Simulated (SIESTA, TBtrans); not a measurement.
# Transport through 17 atomic layers of ZnSe(001), Se-terminated, between Pd(100) leads (relaxed at zero bias, lead layers held), part 2 of 3

A study of how the conductance of 17 atomic layers of ZnSe(001), Se-terminated, between Pd(100) leads (relaxed at zero bias, lead layers held) changes with the level of theory. The current runs along the third cell vector; the first and last atoms are layers of the leads.

SIESTA 5.4.2 and TBtrans 5.4.2; PBE, numerical atomic orbitals (DZP), PseudoDojo norm-conserving files converted to PSML; other levels are named step by step (the session's first sound run).

So far. Step 2 (Relaxing the channel): The path lists 4 of the run's 5 geometries; the energy of the last one is missing from the table. From the first geometry to the last the energy changes by -0.143 eV. Step 3 (One principal layer of the lead): SIESTA lists orbital radii in bohr. The longest on the lead's atoms, 7.50 bohr, is 3.97 Å, so two such orbitals overlap up to 7.94 Å; the nearest atoms of layers two apart are 10.05 Å apart.

In doubt: a PseudoDojo file used here is known to give poor structures and forces, which bears on pressures, cells, forces and phonons.

## (4) Self-consistent junction, 0 V, case PBE, DZP, periodic

This step: PBE, numerical atomic orbitals (DZP), PseudoDojo norm-conserving files converted to PSML; periodic run of the junction (SIESTA 5.4.2).

System of this step: 17 atomic layers of ZnSe(001), Se-terminated, between Pd(100) leads as built, then relaxed. The cell holds 43 atoms: 26 Pd, 9 Se and 8 Zn. Its edges and angles: a = 3.940 Å, b = 3.940 Å, c = 50.809 Å, α = 90.0°, β = 90.0°, γ = 90.0°. Regions: left electrode layer, 8 atoms (8 Pd); scattering region, 27 atoms (10 Pd, 9 Se and 8 Zn); right electrode layer, 8 atoms (8 Pd). The structure's axis is c.

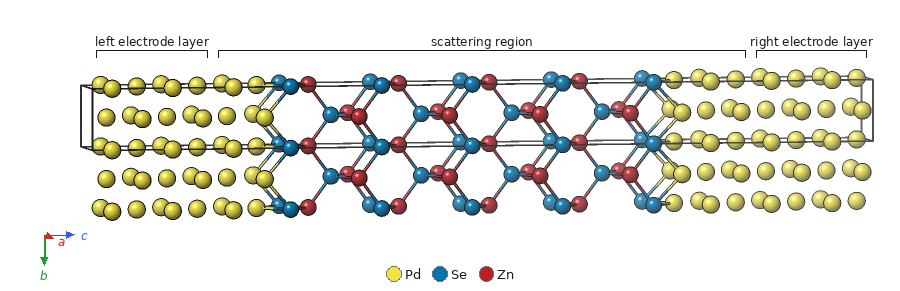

The cell of this step (palladium yellow, selenium blue, zinc red). 1×2×1 cells are drawn. Some periodic images of atoms are drawn too.

The junction runs as a periodic cell, and its Hamiltonian is saved for the transmission.

Contents of DEV.fdf:

```
SystemLabel DEV
NumberOfAtoms 43
NumberOfSpecies 3
%block ChemicalSpeciesLabel
  1 46 Pd
  2 34 Se
  3 30 Zn
%endblock ChemicalSpeciesLabel
LatticeConstant 1.0 Ang
%block LatticeVectors
  3.940000 0.000000 0.000000
  0.000000 3.940000 0.000000
  0.000000 0.000000 50.809237
%endblock LatticeVectors
AtomicCoordinatesFormat Ang
%block AtomicCoordinatesAndAtomicSpecies
  0.000000 0.000000 0.985000 1
  1.970000 1.970000 0.985000 1
  1.970000 0.000000 2.955000 1
  0.000000 1.970000 2.955000 1
  0.000000 0.000000 4.925000 1
  1.970000 1.970000 4.925000 1
  1.970000 0.000000 6.895000 1
  0.000000 1.970000 6.895000 1
  0.000000 -0.000000 8.884651 1
  1.970000 1.970000 8.826204 1
  1.970000 0.000000 10.752261 1
  0.000000 1.970000 10.913589 1
  0.000000 -0.000000 12.602854 2
  1.970000 -0.000000 14.121858 3
  1.970000 1.970000 15.592644 2
  -0.000000 1.970000 17.064402 3
  0.000000 -0.000000 18.531758 2
  1.970000 0.000000 20.003943 3
  1.970000 1.970000 21.476342 2
  -0.000000 1.970000 22.948955 3
  0.000000 -0.000000 24.422451 2
  1.970000 0.000000 25.894127 3
  1.970000 1.970000 27.367840 2
  0.000000 1.970000 28.838208 3
  -0.000000 0.000000 30.310212 2
  1.970000 0.000000 31.776483 3
  1.970000 1.970000 33.247411 2
  0.000000 1.970000 34.716547 3
  -0.000000 0.000000 36.233993 2
  1.970000 0.000000 37.924334 1
  -0.000000 1.970000 38.086547 1
  0.000000 0.000000 39.951969 1
  1.970000 1.970000 40.012404 1
  1.970000 0.000000 41.948988 1
  0.000000 1.970000 41.942825 1
  0.000000 0.000000 43.914237 1
  1.970000 1.970000 43.914237 1
  1.970000 0.000000 45.884237 1
  0.000000 1.970000 45.884237 1
  0.000000 0.000000 47.854237 1
  1.970000 1.970000 47.854237 1
  1.970000 0.000000 49.824237 1
  0.000000 1.970000 49.824237 1
%endblock AtomicCoordinatesAndAtomicSpecies
XC.Functional GGA
XC.Authors PBE
PAO.BasisSize DZP
PAO.EnergyShift 0.01 Ry
PAO.SplitNorm 0.15
Mesh.Cutoff 300 Ry
ElectronicTemperature 300 K
Spin non-polarized
MaxSCFIterations 200
SCF.MustConverge true
SCF.DM.Tolerance 0.0001
SCF.H.Tolerance 0.001 eV
SCF.Mixer.Method Pulay
SCF.Mixer.Weight 0.05
SCF.Mixer.History 10
WriteMullikenPop 1
%block kgrid.MonkhorstPack
  8 0 0 0.0
  0 8 0 0.0
  0 0 2 0.0
%endblock kgrid.MonkhorstPack
%block TS.Elecs
  Left
  Right
%endblock TS.Elecs
%block TS.Elec.Left
  HS ELEC.TSHS
  DM-init bulk
  chemical-potential Left
  semi-inf-direction -A3
  electrode-position 1
  bulk true
  Eta 0.0001 eV
  Out-of-core false
  tbt.Out-of-core false
%endblock TS.Elec.Left
%block TS.Elec.Right
  HS ELEC.TSHS
  DM-init bulk
  chemical-potential Right
  semi-inf-direction +A3
  electrode-position end -1
  bulk true
  Eta 0.0001 eV
  Out-of-core false
  tbt.Out-of-core false
%endblock TS.Elec.Right
%block TS.ChemPots
  Left
  Right
%endblock TS.ChemPots
%block TS.ChemPot.Left
  mu V/2
  contour.eq
    begin
      C-Left
      T-Left
    end
%endblock TS.ChemPot.Left
%block TS.Contour.C-Left
  part circle
  from -150.0 eV + V/2 to -10 kT + V/2
  points 40
  method g-legendre
%endblock TS.Contour.C-Left
%block TS.Contour.T-Left
  part tail
  from prev to inf
  points 10
  method g-fermi
%endblock TS.Contour.T-Left
%block TS.ChemPot.Right
  mu -V/2
  contour.eq
    begin
      C-Right
      T-Right
    end
%endblock TS.ChemPot.Right
%block TS.Contour.C-Right
  part circle
  from -150.0 eV - V/2 to -10 kT - V/2
  points 40
  method g-legendre
%endblock TS.Contour.C-Right
%block TS.Contour.T-Right
  part tail
  from prev to inf
  points 10
  method g-fermi
%endblock TS.Contour.T-Right
TS.Elecs.Neglect.Principal true
TS.Contours.Eq.Pole 2.5 eV
%block TS.Contours.nEq
  neq
%endblock TS.Contours.nEq
%block TS.Contour.nEq.neq
  part line
  from -|V|/2 - 5 kT to |V|/2 + 5 kT
  delta 0.02 eV
  method mid-rule
%endblock TS.Contour.nEq.neq
Diag.ParallelOverK true
SaveElectrostaticPotential true
DM.UseSaveDM true
SolutionMethod diagon
TS.HS.Save true
```

Run with:

```sh
$ OMP_NUM_THREADS=1 mpirun -n 4 siesta DEV.fdf > periodic.scf0.out
```

What it wrote:

```text
[set-up: chosen lines alone; mixer, timer, moment and ruler lines and repeats of a warning are left out throughout]
                           *  WELCOME TO SIESTA  *
reinit: Reading from file DEV.fdf
reinit: System Label: DEV
Semicore shell(s) with  8 electrons included in the valence for Pd
Semicore shell(s) with 10 electrons included in the valence for Se
Semicore shell(s) with  8 electrons included in the valence for Zn
# WARNING: This information might be incomplete!
siesta: System type = bulk
initatomlists: Number of atoms, orbitals, and projectors:     43   808   774
redata: Spin configuration                          = none
redata: Mesh Cutoff                                 =   300.0000 Ry
redata: Max. number of SCF Iter                     =      200
Total number of electrons:   772.000000
siesta: k-grid: Number of k-points = 77
Attempting to read DM from file... Failed...
InitMesh: MESH = 48 x 48 x 540 = 1244160
InitMesh: Mesh cutoff (required, used) =   300.000   312.179 Ry
[...]
iscf     Eharris(eV)        E_KS(eV)     FreeEng(eV)     dDmax    Ef(eV) dHmax(eV)
   scf:    1   -64193.388795  -135460.416535  -135460.525598  1.268628 -1.008017**********
   scf:    2  7231485.599756  2115040.904903  2115040.702999444.140697  7.025639**********
   scf:    3  -665186.773862  -116447.148738  -116447.246384438.295980 -0.336923**********
   scf:    4  -159633.445438  -149330.582527  -149330.666997  1.510901 -1.125257**********
   scf:    5   -98907.466500  -157422.374635  -157422.455191  4.488067 -3.113726973.397305
   scf:    6   -93336.079811  -130531.851535  -130531.910121  1.644838 -2.665916**********
   scf:    7  -165667.435759  -150426.519765  -150426.585537  1.753973 -3.258095**********
   scf:    8  -170393.945382  -161680.661105  -161680.731086  0.487288 -3.536007810.630328
   scf:    9  -160752.279216  -161219.884546  -161219.954631  0.027531 -3.505406829.052844
   scf:   10  -161297.486562  -161262.139600  -161262.207094  0.038901 -3.467380829.889118
   scf:   11  -170928.776516  -167149.037835  -167149.127652  0.438126 -3.912233502.151360
   scf:   12  -169477.648763  -170600.579730  -170600.654425  0.414983 -3.369390120.222423
[... 44 further cycles ...]
   scf:   57  -171007.896248  -171007.896251  -171008.039185  0.000034 -3.820150  0.003543
   scf:   58  -171007.896246  -171007.896249  -171008.039185  0.000015 -3.820179  0.004365
   scf:   59  -171007.896248  -171007.896249  -171008.039186  0.000084 -3.820272  0.001665
   scf:   60  -171007.896250  -171007.896250  -171008.039186  0.000024 -3.820294  0.001944
   scf:   61  -171007.896250  -171007.896250  -171008.039186  0.000006 -3.820298  0.003312
   scf:   62  -171007.896253  -171007.896252  -171008.039186  0.000018 -3.820306  0.001821
   scf:   63  -171007.896253  -171007.896252  -171008.039186  0.000008 -3.820313  0.001989
   scf:   64  -171007.896251  -171007.896252  -171008.039186  0.000009 -3.820331  0.002846
   scf:   65  -171007.896251  -171007.896251  -171008.039186  0.000006 -3.820347  0.003092
   scf:   66  -171007.896251  -171007.896251  -171008.039186  0.000007 -3.820372  0.001876
   scf:   67  -171007.896250  -171007.896250  -171008.039187  0.000004 -3.820387  0.001044
   scf:   68  -171007.896250  -171007.896250  -171008.039187  0.000003 -3.820398  0.000715
SCF Convergence by DM+H criterion
max |DM_out - DM_in|         :     0.0000030429
max |H_out - H_in|      (eV) :     0.0007150739
SCF cycle converged after 68 iterations
[...]
siesta: E_KS(eV) =          -171007.8963
[...]
Max    0.104114    constrained
[...]
siesta: Final energy (eV):
siesta:  Band Struct. =  -27002.265484
siesta:       Kinetic =   71574.375679
siesta:       Hartree =  194581.305542
siesta:         Edftu =       0.000000
siesta:       Eso     =       0.000000
siesta:    Ext. field =       0.000000
siesta:         Exch. =  -24388.114613
siesta:         Corr. =   -1409.013749
siesta:     Bulk bias =       0.000000
siesta:   Exch.-corr. =  -25797.128361
siesta:  Ion-electron = -465670.854431
siesta:       Ion-ion =   54304.405321
siesta:       Ekinion =       0.000000
siesta: D3 dispersion =       0.000000
siesta:         Total = -171007.896250
siesta:         Fermi =      -3.820398
[...]
WARNING: BASIS_ENTHALPY and BASIS_HARRIS_ENTHALPY files are deprecated. They will be removed in future releases.
[...]
Job completed
Job completed
```

Run time: 46 min. Hardware: 4 MPI ranks of Arm Neoverse V2, shared host; peak memory 1.8 GiB.

This step gave:

```yaml
free_energy: -171008.0392 eV
fermi_energy: -3.820 eV
orbitals: 808
lead_step: -0.003581 eV
```

This run is periodic; the leads' self-energies come in only at the next step. Counted from each run's Fermi level, the end layer's on-site energies lie 0.0036 eV from those of the bulk electrode, a small step on average.

## (5) Transmission at zero bias, case PBE, DZP, periodic

This step: PBE, numerical atomic orbitals (DZP), PseudoDojo norm-conserving files converted to PSML; Hamiltonian of the periodic cell between leads' self-energies (TBtrans 5.4.2).

T(E) comes from the Green function of the saved Hamiltonian with both leads attached, energy by energy.

Contents of TBT.fdf:

```
TS.Voltage 0 eV
TBT.HS DEV.TSHS
%block TBT.k
  14 0 0 0.0
  0 14 0 0.0
  0 0 1 0.0
%endblock TBT.k
%block TBT.Contour.line
  from -1.02 eV to 1.02 eV
  delta 0.04 eV
  method mid-rule
%endblock TBT.Contour.line
TBT.T.Bulk true
TBT.DOS.Gf true
TBT.T.Eig 0
TBT.Elecs.Eta 0.0001 eV
%include DEV.fdf
```

Run with:

```sh
$ OMP_NUM_THREADS=1 mpirun -n 4 tbtrans TBT.fdf > periodic.tbt0.out
```

What it wrote:

```text
[set-up: chosen lines alone; mixer, timer, moment and ruler lines and repeats of a warning are left out throughout]
                           *  WELCOME TO TBtrans  *
reinit: Reading from file TBT.fdf
reinit: System Label: DEV
tbt: Number of transport k-points = 100
tbt: Electronic temperature (reference)             =  300.0000 K
tbt: No applied bias
tbt:           >> Electrodes <<
tbt: >> Left
tbt:   Chemical shift                               =    0.000000 eV
tbt:   Electronic temperature                       =  300.000000 K
tbt:   Electrode self-energy imaginary Eta          =  0.1000E-03 eV
tbt: >> Right
tbt:   Chemical shift                               =    0.000000 eV
tbt:   Electronic temperature                       =  300.000000 K
tbt:   Electrode self-energy imaginary Eta          =  0.1000E-03 eV
ts:              >> TBtrans contour <<
 Left principal cell is perfect!
 Right principal cell is perfect!
Region (27): [A]-device
  [ 9 -- 35 ]
  [ 1 -- 8 ]
  [ 9 -- 14 ]
  [ 36 -- 43 ]
  [ 29 -- 35 ]
Region (6): [TRI] device region
tbt: [memory] sum of electrode and sparse: 15.385 MB
tbt: Estimated file size of DEV.TBT.nc: 15.789 MB
[...]
Currents (ensure entire Fermi function window):
Left -> Right, V [V] / I [A]:  0.00000     V /  0.00000     A
Left -> Right, V [V] / P [W]:  0.00000     V /  0.00000     W
```

Run time: 7.3 min. Hardware: 4 MPI ranks; peak memory 0.25 GiB.

This step gave:

```
transmission at the Fermi level : 3.87e-4
open channels of the lead       : 3.163
conductance                     : 4.13e-4 G₀
conductance per area            : 2.06e11 S/m²
```

One spin. Table of transmission by energy, zero at the Fermi level:

```tsv
energy (eV)	transmission
-1.000	1.4e-4
-0.800	1.0e-4
-0.600	1.0e-4
-0.400	1.3e-4
-0.200	2.1e-4
0.000	3.9e-4
0.200	5.5e-4
0.400	0.00222
0.600	0.00540
0.800	0.0185
0.840	0.0231
1.000	0.0163
```

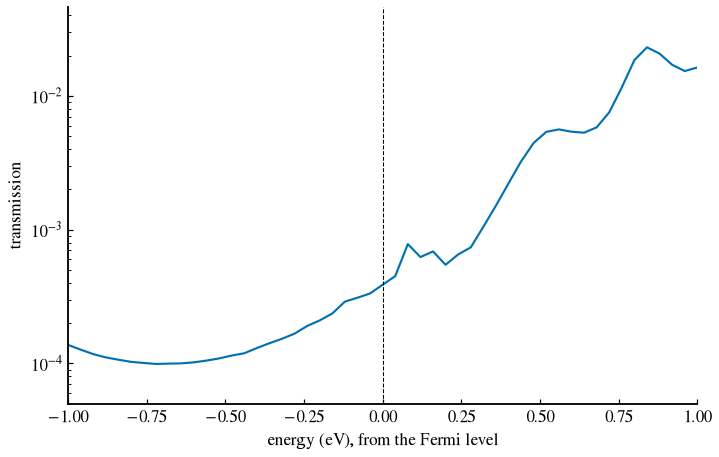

Transmission against energy.

At the mean Fermi level; k in fractions of b1, b2. Transmission by k, the first 40 of 100 rows:

```tsv
k1	k2	weight	t
-0.4286	0	0.0102	3.58e-5
-0.3571	0	0.0102	1.52e-5
-0.2857	0	0.0102	5.58e-6
-0.2143	0	0.0102	2.20e-7
-0.1429	0	0.0102	3.15e-5
-0.07143	0	0.0102	0.01049
0	0	0.005102	0.02872
0.5	0	0.005102	3.20e-5
-0.4286	0.07143	0.0102	1.66e-5
-0.3571	0.07143	0.0102	7.14e-6
-0.2857	0.07143	0.0102	7.78e-6
-0.2143	0.07143	0.0102	1.21e-5
-0.1429	0.07143	0.0102	8.32e-6
-0.07143	0.07143	0.0102	9.03e-4
0	0.07143	0.0102	0.01083
0.07143	0.07143	0.0102	9.03e-4
0.1429	0.07143	0.0102	8.32e-6
0.2143	0.07143	0.0102	1.21e-5
0.2857	0.07143	0.0102	7.78e-6
0.3571	0.07143	0.0102	7.14e-6
0.4286	0.07143	0.0102	1.66e-5
0.5	0.07143	0.0102	1.38e-5
-0.4286	0.1429	0.0102	3.80e-7
-0.3571	0.1429	0.0102	5.85e-7
-0.2857	0.1429	0.0102	9.60e-7
-0.2143	0.1429	0.0102	1.72e-6
-0.1429	0.1429	0.0102	1.17e-6
-0.07143	0.1429	0.0102	1.22e-5
0	0.1429	0.0102	3.10e-5
0.07143	0.1429	0.0102	1.22e-5
0.1429	0.1429	0.0102	1.17e-6
0.2143	0.1429	0.0102	1.72e-6
0.2857	0.1429	0.0102	9.60e-7
0.3571	0.1429	0.0102	5.85e-7
0.4286	0.1429	0.0102	3.80e-7
0.5	0.1429	0.0102	1.86e-7
-0.4286	0.2143	0.0102	1.80e-7
-0.3571	0.2143	0.0102	3.07e-9
-0.2857	0.2143	0.0102	1.30e-7
-0.2143	0.2143	0.0102	5.48e-7
```

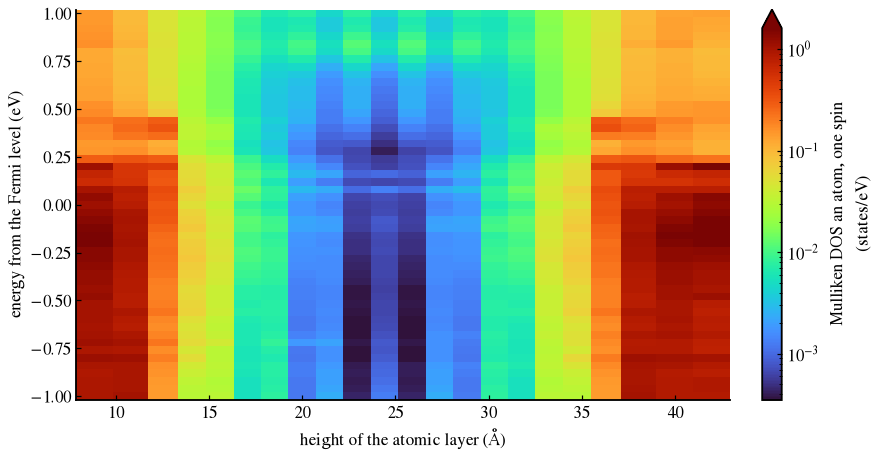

Mulliken DOS an atom, one spin over height of the atomic layer and energy from the Fermi level.

One spin. Table of open channels of the lead by energy, zero at the Fermi level:

```tsv
energy (eV)	open channels of the lead
-1.000	4.45
-0.880	4.36
-0.760	4.40
-0.640	4.51
-0.520	4.45
-0.400	4.77
-0.280	4.79
-0.160	4.95
-0.040	3.65
0.000	3.16
0.040	2.69
0.160	1.98
0.280	1.19
0.400	1.23
0.520	1.31
0.640	1.33
0.760	1.33
0.880	1.45
1.000	1.45
```

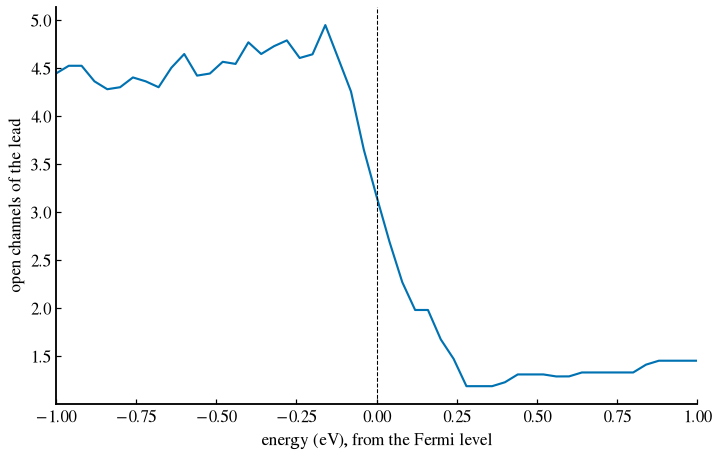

Open channels of the lead, plotted against energy.

The density of states, device has structure finer than the step of the table below, so its rows give means over 0.2 eV, whole bins alone (the curve runs from -1 to 1 eV). Peaks (eV: height): -0.80: 11.6, -0.16: 15.1, 0.20: 12.5.

One spin; device region. The density of states, device by energy, zero at the Fermi level; means over each step:

```tsv
energy (eV)	density of states, device (states/eV)
-0.8	10.1
-0.6	9.77
-0.4	10.9
-0.2	13.7
0.0	11.4
0.2	6.41
0.4	2.27
0.6	1.40
0.8	1.38
```

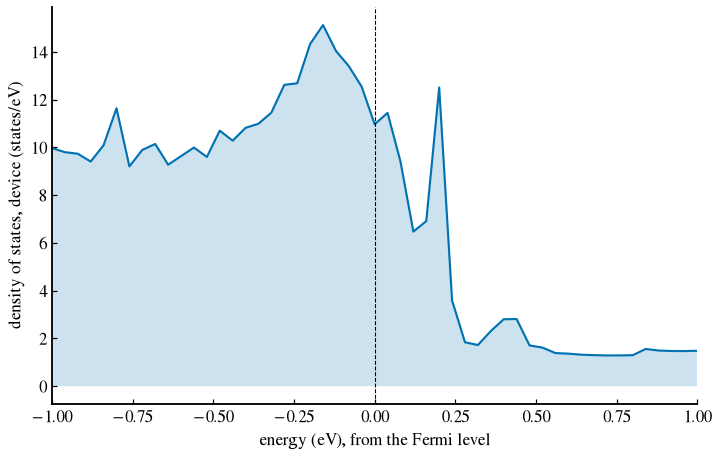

Density of states, device, plotted against energy.

The conductance is 4.1e-4 G0. By hand: With G0 = 2e²/h = 77.48 µS, G = 4.1e-4 × 77.48 µS = 0.0320 µS, a resistance of 31.3 MΩ a cell. Per area that is a resistance of 4.85 Ω µm². The largest transmission lies at normal incidence, 0.029.

## (6) Self-consistent junction, 0 V, case basis SZP

This step: PBE, numerical atomic orbitals (SZP), PseudoDojo norm-conserving files converted to PSML; periodic run of the junction (SIESTA 5.4.2).

Changed here: basis SZP. A smaller basis is cheaper as a rule and a larger one more complete; the conductance shows what that is worth. The electrode was run again at this level first.

Changes to DEV.fdf since step 4:

```diff
@@ -62,3 +62,3 @@
 XC.Authors PBE
-PAO.BasisSize DZP
+PAO.BasisSize SZP
 PAO.EnergyShift 0.01 Ry
@@ -93,3 +93,3 @@
   Eta 0.0001 eV
-  Out-of-core false
+  Out-of-core true
   tbt.Out-of-core false
@@ -104,3 +104,3 @@
   Eta 0.0001 eV
-  Out-of-core false
+  Out-of-core true
   tbt.Out-of-core false
```

Run with:

```sh
$ OMP_NUM_THREADS=1 mpirun -n 4 siesta DEV.fdf > szp.scf0.out
```

What it wrote:

```text
[...]
initatomlists: Number of atoms, orbitals, and projectors:     43   568   774
siesta: k-grid: Number of k-points = 77
Attempting to read DM from file... Failed...
InitMesh: MESH = 48 x 48 x 540 = 1244160
[...]
iscf     Eharris(eV)        E_KS(eV)     FreeEng(eV)     dDmax    Ef(eV) dHmax(eV)
[...]
scf:   59  -170993.606780  -170993.606779  -170993.756272  0.000008 -3.894478  0.001579
   scf:   60  -170993.606782  -170993.606780  -170993.756272  0.000022 -3.894472  0.001387
   scf:   61  -170993.606782  -170993.606781  -170993.756272  0.000007 -3.894473  0.001008
   scf:   62  -170993.606781  -170993.606781  -170993.756272  0.000007 -3.894484  0.000895
[...]
SCF Convergence by DM+H criterion
max |DM_out - DM_in|         :     0.0000072583
max |H_out - H_in|      (eV) :     0.0008950414
SCF cycle converged after 62 iterations
siesta:         Total = -170993.606781
siesta:         Fermi =      -3.894484
Job completed
```

Elapsed: 16 min, on 4 MPI ranks; peak memory 1.4 GiB.

This step gave:

| Item | Value |
| --- | --- |
| free energy | -170993.7563 eV |
| Fermi energy | -3.894 eV |
| orbitals | 568 |
| lead step | -0.003263 eV |

Counted from each run's Fermi level, the end layer's on-site energies lie 0.0033 eV from those of the bulk electrode, a small step on average. The largest force on an atom between the electrode layers is 0.30 eV/Å.

(Part 2 of 3 ends here.)

[Logs are printed without paths, hosts, clocks, repeated set-up lines and the standing remarks that a program may print on its own settings, such as how far it seeks lower states.]

[Hosts, paths, dates, database ids (printed as entryN), source tags and the programs' standing remarks are cut or masked in the printed files.]

[The hand estimate by Mott's formula is printed only where it lies within 25 % of the full integral.]
